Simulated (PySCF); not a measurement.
C6H4F3N (SMILES N#CC(F)=C1CC(F)(F)C1)

Input file:

```
{"job": {"kind": "nmr", "xc": "PBE0", "basis": "pcSseg-1"}, "charge": 0, "multiplicity": 1}
N      3.360009    -1.283121    -0.979108
C      2.629725    -0.677110    -0.338499
C      1.707883     0.063656     0.441596
F      2.234675     0.762871     1.468458
C      0.399530     0.089609     0.199730
C     -0.760365     0.779959     0.860413
C     -1.672633     0.125806    -0.189099
F     -2.337455     0.989482    -0.990514
F     -2.612325    -0.710512     0.309010
C     -0.463314    -0.566701    -0.839987
H     -0.741195     1.868287     0.815611
H     -0.966069     0.468272     1.883860
H     -0.503233    -1.654154    -0.796523
H     -0.275910    -0.256816    -1.867115
```

Run with:

```sh
OMP_NUM_THREADS=1 python probes_run.py task.json out
```

Geometry: GFN2-xTB.

Computed with PBE0/pcSseg-1, SCF density, gas phase, non-relativistic in PySCF 2.14.0.

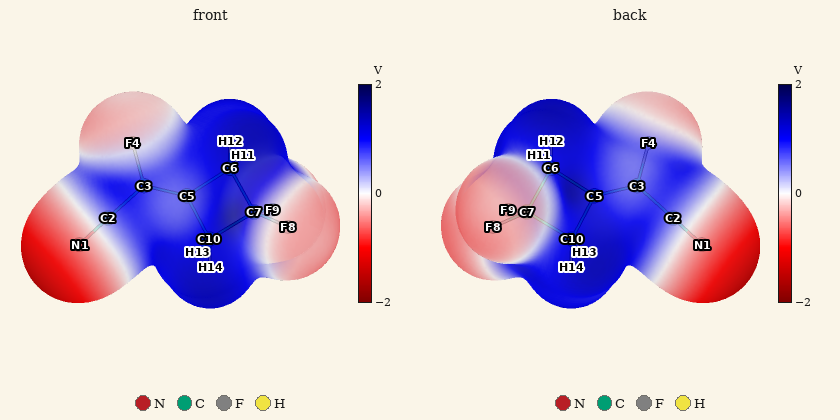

Figure 1. The molecular electrostatic potential painted on the density surface at 0.002 e/bohr³, seen from the front and from behind; the colour scale runs from red (negative) to blue (positive).

Q: Which sites attract a positive test charge, and which a negative one?

A: A positive charge is drawn to the negative regions and a negative charge to the positive ones. The most negative region (about −1.5 V, or −35 kcal/mol for a unit charge) lies over N1, the most positive (about +1.4 V, or +32 kcal/mol for a unit charge) over the C and H atoms. N1 is a likely acceptor of a hydrogen bond.

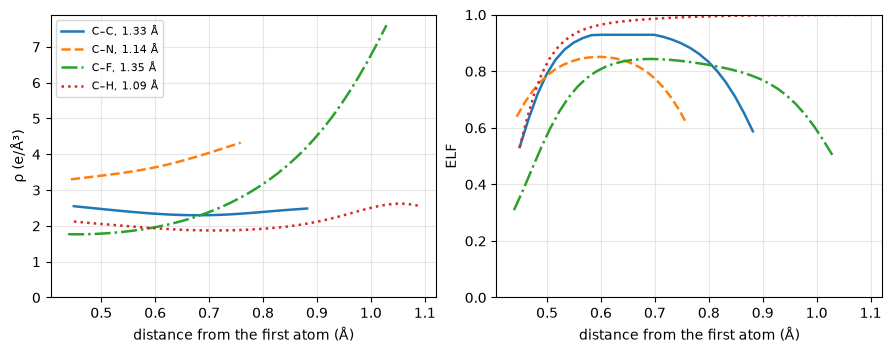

Figure 2. Electron density and electron localisation function along straight lines between neighbouring atoms. The curves leave out the atomic cores.

Q: What can be read from the curves?

A: C–C (1.33 Å): ρ at the midpoint is about 2.3 e/Å³; the ELF peaks at about 0.95 between the atoms; a short, multiple covalent bond.
C–N (1.14 Å): ρ at the midpoint is about 3.6 e/Å³; the ELF peaks at about 0.85 between the atoms; a short, multiple covalent bond.
C–F (1.35 Å): ρ at the midpoint is about 2.3 e/Å³, with its minimum of 1.8 e/Å³ about 0.5 Å from C; the ELF peaks at about 0.85 between the atoms: a shared but strongly polarised pair.
C–H (1.09 Å): the density is about 2 e/Å³ at the midpoint; the ELF climbs to about 1 towards the hydrogen, as it does in any bond to H (a covalent bond by its length).

The PBE0/pcSseg-1 NMR shielding run behind this (14 atoms in its input) took 38 s of wall time on one thread of Intel Xeon Platinum 8488C, with a peak memory of 0.92 GiB. The host was shared, so the time is rough.
